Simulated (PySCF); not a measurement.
## Geometry relaxation, with input and output: CH7FOSi

The run: geometry relaxation of CH7FOSi. Method and program: RKS PBE0-D4/def2-TZVP, density fitting (PySCF 2.14.0).

The geometry is a transition state displaced along its imaginary mode. The reaction was set up to form Si1–O7 and F2–H6 and to break Si1–F2 and H6–O7 (atoms counted from 1 in the order of the input); sticks are drawn by distance alone.

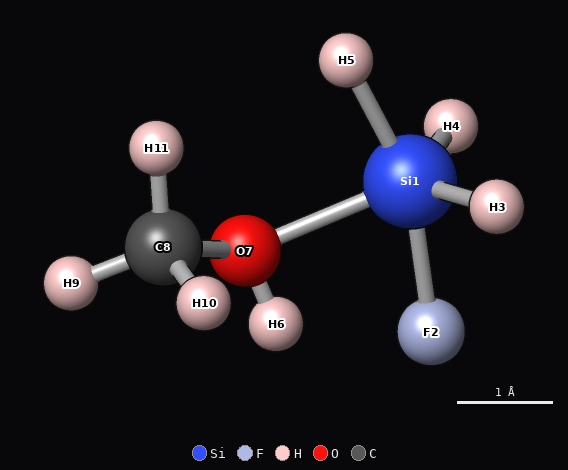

Figure 1. The structure as given in the input (ball-and-stick view, seen at a tilt; atoms are numbered from 1 in the order of the input). Bond lengths as drawn: C–H 1.09 Å, C–O 1.43 Å, F–Si 1.70 Å, H–O 0.86 Å, H–Si 1.48 to 1.56 Å and O–Si 1.89 Å.

**Summary**

| quantity | value |
| --- | --- |
| outcome | converged |
| total energy | −13787.0674 eV |
| largest force (length of the vector) at the end | 0.008 eV/Å |
| hardware | 4 threads of Arm Neoverse V1, 23 GiB of memory available, shared host |
| wall time | 11 min (CPU time 41 min) |
| peak memory | 1.6 GiB |

**Input**
```python
import json, numpy as np
from pyscf import gto, scf, dft, mp, cc
EV, BOHR = 27.211386245988, 0.529177210903
mol = gto.M(atom="""
Si -0.451812 1.032306 -0.794755
F -1.336129 -0.148079 -1.630323
H 0.581224 1.050546 -1.873500
H -1.619679 1.940489 -0.738908
H 0.419518 1.730042 0.296215
H -0.823585 -0.913490 -0.209582
O -0.454830 -0.427955 0.398980
C 0.711986 -0.978081 1.020376
H 0.383136 -1.717128 1.743759
H 1.367154 -1.416279 0.270999
H 1.222817 -0.152271 1.516638
""", basis="def2-tzvp", charge=0, spin=0, max_memory=8670, verbose=0)
def mean_field(mol, dm=None):
    mf = dft.RKS(mol, xc="pbe0").density_fit()
    mf.conv_tol = 1e-9; mf.grids.level = 4
    mf.kernel(dm0=dm)
    if not mf.converged: mf = mf.newton().run(mf.mo_coeff, mf.mo_occ)
    assert mf.converged
    return mf
def d4(mol):
    from pyscf.dispersion.dftd4 import DFTD4Dispersion
    real = gto.M(atom=[(mol.atom_pure_symbol(i), mol.atom_coord(i)) for i in range(11)], unit='B', charge=mol.charge, spin=None, basis='def2-svp', verbose=0)
    r = DFTD4Dispersion(real, xc="pbe0", atm=True).get_dispersion(grad=True); return r["energy"], r["gradient"]
def energy_and_gradient(mol, dm=None):
    mf = mean_field(mol, dm); e, g = d4(mol)
    return mf, (mf.e_tot + e) * EV, (mf.nuc_grad_method().kernel()[:11] + g) * EV / BOHR
out = {}
# rational-function steps on a BFGS-updated Hessian; the first Hessian (eV/A^2) comes from GFN2-xTB
H = np.load("h0.npy"); x = mol.atom_coords(unit="A").ravel(); dm = old = None; trust = 0.2; steps = []
for it in range(90):
    mol.set_geom_(x.reshape(-1, 3), unit="A"); mf, e, g = energy_and_gradient(mol, dm); g = g.ravel(); dm = mf.make_rdm1()
    print(f"relax step {it + 1}: E = {e:.6f} eV, largest force component {abs(g).max():.4f} eV/A", flush=True); steps.append([e, x.reshape(-1, 3).tolist(), (-g).reshape(-1, 3).tolist()])
    if abs(g).max() < 0.008: out['converged'] = True; break
    if old is not None:
        s, z = x - old[0], g - old[1]
        if s @ z > 1e-8: H = H + np.outer(z, z) / (s @ z) - np.outer(H @ s, H @ s) / (s @ H @ s)
        trust = max(0.03, trust / 2) if e > old[2] + 1e-4 else min(0.35, trust * 1.3)
    w, V = np.linalg.eigh(H); w = np.maximum(abs(w), 0.08); f = V.T @ g; M = np.diag(np.append(w, 0.0)); M[-1, :-1] = M[:-1, -1] = f
    dx = V @ (-f / (w - np.linalg.eigvalsh(M)[0])); big = np.linalg.norm(dx.reshape(-1, 3), axis=1).max(); dx *= min(1, trust / big)
    old = (x, g, e); x = x + dx
out.update(energy=e, forces=steps[-1][2], positions=steps[-1][1], steps=steps)
out['s2'] = mf.spin_square()[0]; out['nelec'] = mol.nelec
print(f"Total energy {out['energy']:.6f} eV, <S^2> {out['s2']:.4f}")
json.dump(out, open("out.json", "w"), default=float)
```

Launch command:
```bash
OMP_NUM_THREADS=4 python run.py
```

**Output**
```
relax step 1: E = -13785.737629 eV, largest force component 5.5320 eV/A
relax step 2: E = -13786.236446 eV, largest force component 1.4020 eV/A
relax step 3: E = -13786.285446 eV, largest force component 0.9396 eV/A
relax step 4: E = -13786.418245 eV, largest force component 0.9024 eV/A
relax step 5: E = -13786.551600 eV, largest force component 0.9155 eV/A
relax step 6: E = -13786.757135 eV, largest force component 0.7414 eV/A
relax step 7: E = -13786.834281 eV, largest force component 1.5346 eV/A
relax step 8: E = -13786.696438 eV, largest force component 2.1325 eV/A
relax step 9: E = -13786.943814 eV, largest force component 1.0017 eV/A
relax step 10: E = -13786.790348 eV, largest force component 2.0969 eV/A
relax step 11: E = -13786.974333 eV, largest force component 0.6866 eV/A
relax step 12: E = -13786.991123 eV, largest force component 0.4171 eV/A
relax step 13: E = -13786.997004 eV, largest force component 0.3695 eV/A
relax step 14: E = -13786.974850 eV, largest force component 1.1685 eV/A
relax step 15: E = -13787.000197 eV, largest force component 0.4457 eV/A
relax step 16: E = -13786.979102 eV, largest force component 1.1094 eV/A
relax step 17: E = -13787.012543 eV, largest force component 0.0926 eV/A
relax step 18: E = -13787.013150 eV, largest force component 0.1755 eV/A
relax step 19: E = -13787.016654 eV, largest force component 0.1162 eV/A
relax step 20: E = -13787.018611 eV, largest force component 0.1169 eV/A
relax step 21: E = -13787.021625 eV, largest force component 0.1284 eV/A
relax step 22: E = -13787.025670 eV, largest force component 0.1637 eV/A
relax step 23: E = -13787.027877 eV, largest force component 0.1115 eV/A
relax step 24: E = -13787.029339 eV, largest force component 0.0597 eV/A
relax step 25: E = -13787.030763 eV, largest force component 0.0625 eV/A
relax step 26: E = -13787.032150 eV, largest force component 0.0603 eV/A
relax step 27: E = -13787.033986 eV, largest force component 0.0818 eV/A
relax step 28: E = -13787.035911 eV, largest force component 0.0989 eV/A
relax step 29: E = -13787.038411 eV, largest force component 0.0661 eV/A
relax step 30: E = -13787.039942 eV, largest force component 0.2106 eV/A
relax step 31: E = -13787.038640 eV, largest force component 0.2543 eV/A
relax step 32: E = -13787.045053 eV, largest force component 0.1441 eV/A
relax step 33: E = -13787.043843 eV, largest force component 0.2027 eV/A
relax step 34: E = -13787.048322 eV, largest force component 0.0630 eV/A
relax step 35: E = -13787.048112 eV, largest force component 0.2202 eV/A
relax step 36: E = -13787.050471 eV, largest force component 0.1556 eV/A
relax step 37: E = -13787.051728 eV, largest force component 0.0656 eV/A
relax step 38: E = -13787.053868 eV, largest force component 0.0606 eV/A
relax step 39: E = -13787.055377 eV, largest force component 0.1968 eV/A
relax step 40: E = -13787.056839 eV, largest force component 0.1669 eV/A
relax step 41: E = -13787.052735 eV, largest force component 0.2649 eV/A
relax step 42: E = -13787.059551 eV, largest force component 0.0684 eV/A
relax step 43: E = -13787.060080 eV, largest force component 0.1490 eV/A
relax step 44: E = -13787.061198 eV, largest force component 0.0812 eV/A
relax step 45: E = -13787.062259 eV, largest force component 0.0437 eV/A
relax step 46: E = -13787.063235 eV, largest force component 0.0502 eV/A
relax step 47: E = -13787.064032 eV, largest force component 0.0328 eV/A
relax step 48: E = -13787.064620 eV, largest force component 0.0651 eV/A
relax step 49: E = -13787.065246 eV, largest force component 0.0750 eV/A
relax step 50: E = -13787.065787 eV, largest force component 0.0945 eV/A
relax step 51: E = -13787.066480 eV, largest force component 0.0532 eV/A
relax step 52: E = -13787.066874 eV, largest force component 0.0279 eV/A
relax step 53: E = -13787.067116 eV, largest force component 0.0251 eV/A
relax step 54: E = -13787.067202 eV, largest force component 0.0222 eV/A
relax step 55: E = -13787.067240 eV, largest force component 0.0135 eV/A
relax step 56: E = -13787.067273 eV, largest force component 0.0168 eV/A
relax step 57: E = -13787.067314 eV, largest force component 0.0175 eV/A
relax step 58: E = -13787.067345 eV, largest force component 0.0146 eV/A
relax step 59: E = -13787.067381 eV, largest force component 0.0138 eV/A
relax step 60: E = -13787.067402 eV, largest force component 0.0064 eV/A
```

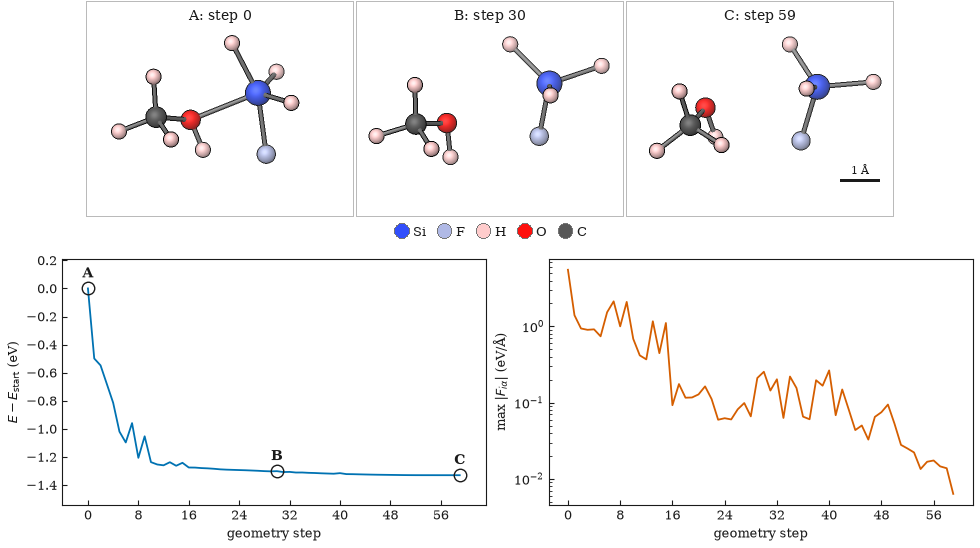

Figure 2. Frames of the relaxation (ball-and-stick view, seen at a tilt) above the curves, on which the letters mark them (the first geometry is step 0 here and step 1 in the log).

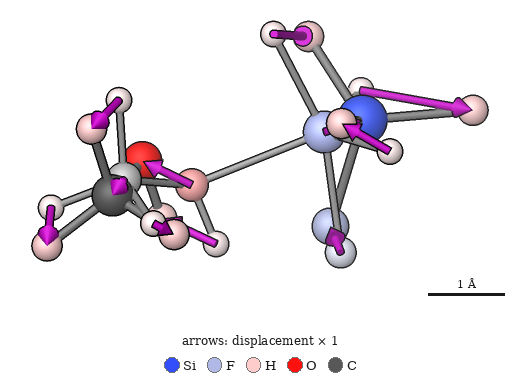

Figure 3. Start (faint) and end (solid) with the displacements as pink arrows, at true length (ball-and-stick view, seen at a tilt). The two geometries are laid on each other by the best rigid fit. The largest move after the best rigid fit is that of H4, 1.73 Å. By element the largest moves are H 1.73 Å, O 0.73 Å, Si 0.57 Å, F 0.51 Å, C 0.36 Å. Among the contacts that change: Si1–O7 1.886 → 2.976 Å, H6–O7 0.861 → 0.961 Å, Si1–F2 1.695 → 1.611 Å, Si1–H5 1.561 → 1.477 Å. Bonds break: Si1–O7 (1.89 → 2.98 Å). Among the angles that change: F2–Si1–H5 161.3° → 109.7°, F2–Si1–H3 90.8° → 109.3°, H3–Si1–H5 96.5° → 112.6°. Over 59 geometry steps the energy falls by 1.330 eV. Largest force component: 5.5 eV/Å at the start, 0.0064 eV/Å at the end. (Atoms are counted from 1 in the order of the input.)

```
Total energy -13787.067402 eV, <S^2> 0.0000
```

**Trajectory as extended XYZ (Å, eV, eV/Å), 9 of the 60 frames kept, from step=1 to step=60**
```
11
Properties=species:S:1:pos:R:3:forces:R:3 step=1 energy=-13785.73763
Si   -0.4518    1.0323   -0.7948    0.6634   1.2648   0.0091
F    -1.3361   -0.1481   -1.6303   -0.2853  -0.2156  -0.2207
H     0.5812    1.0505   -1.8735   -0.0070   0.1483   0.0140
H    -1.6197    1.9405   -0.7389    0.0057   0.1971  -0.0366
H     0.4195    1.7300    0.2962   -0.2802  -0.3130  -0.2613
H    -0.8236   -0.9135   -0.2096   -3.3881  -5.4423  -5.0517
O    -0.4548   -0.4280    0.3990    3.3600   4.3553   5.5320
C     0.7120   -0.9781    1.0204   -0.0745   0.2340   0.0351
H     0.3831   -1.7171    1.7438    0.0608  -0.1022   0.0908
H     1.3672   -1.4163    0.2710    0.0484  -0.0765  -0.0548
H     1.2228   -0.1523    1.5166   -0.0998  -0.0486  -0.0554
11
Properties=species:S:1:pos:R:3:forces:R:3 step=8 energy=-13786.69644
Si   -0.7543    1.5761   -1.0787   -1.2921   0.9730   1.5546
F    -1.6894    0.3647   -1.3957   -0.9403  -1.1494  -0.4633
H     0.3211    1.5747   -1.9436    2.1325  -0.2967  -1.1455
H    -1.5053    2.7664   -1.5219   -0.2114   0.3168   0.2256
H    -0.4776    1.5886    0.3825    0.1552   0.2176  -0.2331
H    -0.4136   -1.7540   -0.1900   -0.1094  -1.2344  -0.5514
O    -0.1808   -1.0034    0.3180    1.1993   1.2090   1.6891
C     0.9487   -1.2508    1.1931   -0.6352   0.2102  -0.8151
H     0.7161   -1.9227    2.0307   -0.1658   0.1073  -0.1579
H     1.7803   -1.6760    0.6216    0.0651   0.0454   0.0962
H     1.2570   -0.2711    1.5965   -0.1960  -0.3967  -0.1961
11
Properties=species:S:1:pos:R:3:forces:R:3 step=16 energy=-13786.97910
Si   -0.9230    1.6378   -1.0214    0.3522   0.1772   0.2830
F    -1.9259    0.4385   -1.2878   -0.4538  -0.3119  -0.2046
H     0.2988    1.4129   -1.8238    0.0699   0.0201  -0.0061
H    -1.5814    2.8940   -1.4656   -0.0267  -0.0247  -0.0090
H    -0.6269    1.7027    0.4285    0.0128   0.1240  -0.0575
H    -0.3460   -1.7897   -0.1441    0.1196   0.8836   0.3533
O    -0.0547   -0.9667    0.2993   -0.0284  -1.1094  -0.2359
C     1.0712   -1.2984    1.0926   -0.0989   0.2674   0.1624
H     0.8336   -1.9748    1.9320   -0.0937   0.1846  -0.1879
H     1.8640   -1.7602    0.5014    0.1430  -0.0016  -0.0807
H     1.4430   -0.3528    1.5034    0.0065  -0.2099  -0.0179
11
Properties=species:S:1:pos:R:3:forces:R:3 step=23 energy=-13787.02788
Si   -0.9657    1.5216   -0.9260    0.1115  -0.0379   0.0889
F    -2.0048    0.3405   -1.2312   -0.0325  -0.0364  -0.0170
H     0.3207    1.2443   -1.6012    0.0104   0.0032  -0.0086
H    -1.5579    2.7487   -1.5071   -0.0623   0.0732  -0.0498
H    -0.7994    1.7137    0.5315   -0.0174   0.0039  -0.0156
H    -0.3519   -1.6690   -0.1928    0.0120   0.0115   0.0058
O     0.0245   -0.9060    0.2514   -0.0301  -0.0315   0.0073
C     1.1573   -1.2934    0.9944    0.0055   0.0073   0.0370
H     0.9213   -2.0652    1.7378    0.0003   0.0354  -0.0327
H     1.9727   -1.6532    0.3562   -0.0075  -0.0040  -0.0122
H     1.5040   -0.4052    1.5246    0.0111  -0.0268  -0.0034
11
Properties=species:S:1:pos:R:3:forces:R:3 step=31 energy=-13787.03864
Si   -0.9866    1.5266   -0.8593   -0.1161  -0.0681   0.0421
F    -1.8878    0.2428   -1.2200   -0.0224   0.1002   0.0534
H     0.3665    1.3019   -1.3929    0.1836   0.0086   0.0114
H    -1.5896    2.6763   -1.5929   -0.0201  -0.0622   0.0901
H    -0.9996    1.7834    0.6052   -0.0241   0.0032  -0.1884
H    -0.5134   -1.5091    0.0835    0.1198   0.0521   0.0584
O    -0.0243   -0.8330    0.5620   -0.2543   0.0860  -0.0752
C     1.2496   -1.3025    0.9190    0.0181  -0.0787   0.0405
H     1.1941   -2.1449    1.6160    0.0278  -0.0264   0.0458
H     1.8440   -1.6002    0.0535    0.0711  -0.0634  -0.1527
H     1.7673   -0.4807    1.4097    0.0153   0.0486   0.0764
11
Properties=species:S:1:pos:R:3:forces:R:3 step=38 energy=-13787.05387
Si   -0.9678    1.4848   -0.8645   -0.0174  -0.0058   0.0068
F    -1.8149    0.1601   -1.2119    0.0291   0.0363   0.0137
H     0.4412    1.2949   -1.2851   -0.0413   0.0085   0.0292
H    -1.5783    2.5702   -1.6787    0.0203  -0.0248  -0.0040
H    -1.1005    1.8219    0.5698    0.0103  -0.0114  -0.0446
H    -0.5803   -1.3694    0.1925    0.0138   0.0227   0.0186
O    -0.0504   -0.7576    0.7105    0.0486  -0.0606   0.0048
C     1.2319   -1.3097    0.9208   -0.0408  -0.0208   0.0208
H     1.1889   -2.2282    1.5214    0.0022   0.0603  -0.0456
H     1.7529   -1.5251   -0.0199   -0.0155   0.0112   0.0119
H     1.8119   -0.5686    1.4725   -0.0096  -0.0169  -0.0127
11
Properties=species:S:1:pos:R:3:forces:R:3 step=45 energy=-13787.06226
Si   -0.9532    1.4408   -0.9425    0.0081   0.0116   0.0380
F    -1.6728    0.0329   -1.2489   -0.0096  -0.0046  -0.0129
H     0.5013    1.3071   -1.1808   -0.0003   0.0009  -0.0009
H    -1.5284    2.4052   -1.9148    0.0046  -0.0023  -0.0038
H    -1.2622    1.8729    0.4373   -0.0011  -0.0041  -0.0286
H    -0.6358   -1.2181    0.3182   -0.0204  -0.0141   0.0118
O    -0.0599   -0.7017    0.8875   -0.0259   0.0228   0.0073
C     1.2150   -1.3003    0.9152    0.0299  -0.0437  -0.0258
H     1.1932   -2.2873    1.3942    0.0098   0.0256  -0.0266
H     1.6479   -1.4021   -0.0881   -0.0036   0.0001   0.0311
H     1.8634   -0.6507    1.5028    0.0093   0.0064   0.0092
11
Properties=species:S:1:pos:R:3:forces:R:3 step=53 energy=-13787.06712
Si   -0.8901    1.3601   -0.9886    0.0181   0.0107   0.0251
F    -1.5554   -0.0814   -1.2578   -0.0107  -0.0178  -0.0089
H     0.5829    1.2422   -1.0760   -0.0070  -0.0021   0.0029
H    -1.3811    2.2400   -2.0783   -0.0023   0.0096  -0.0155
H    -1.3409    1.8796    0.3191    0.0025  -0.0037  -0.0038
H    -0.6904   -1.1747    0.5304    0.0121   0.0108   0.0070
O    -0.0735   -0.6545    1.0526    0.0008  -0.0208  -0.0050
C     1.2143   -1.2156    0.9220   -0.0092  -0.0058  -0.0107
H     1.2521   -2.2484    1.2880   -0.0030   0.0174  -0.0028
H     1.5723   -1.1955   -0.1148   -0.0052  -0.0001   0.0107
H     1.8899   -0.6132    1.5292    0.0060   0.0022   0.0009
11
Properties=species:S:1:pos:R:3:forces:R:3 step=60 energy=-13787.06740
Si   -0.8563    1.3530   -0.9862   -0.0035   0.0008  -0.0034
F    -1.5288   -0.0840   -1.2662    0.0052   0.0015   0.0035
H     0.6163    1.2242   -1.0529    0.0003   0.0002   0.0010
H    -1.3242    2.2369   -2.0845    0.0021  -0.0019   0.0029
H    -1.3226    1.8750    0.3146   -0.0003   0.0009  -0.0005
H    -0.6751   -1.1743    0.5456   -0.0021  -0.0035  -0.0002
O    -0.0574   -0.6513    1.0634   -0.0041   0.0046  -0.0026
C     1.2345   -1.1959    0.9097    0.0038  -0.0007  -0.0033
H     1.2922   -2.2259    1.2787   -0.0002  -0.0064   0.0043
H     1.5720   -1.1755   -0.1333   -0.0003   0.0002  -0.0046
H     1.9147   -0.5828    1.5011    0.0012   0.0043   0.0029
```
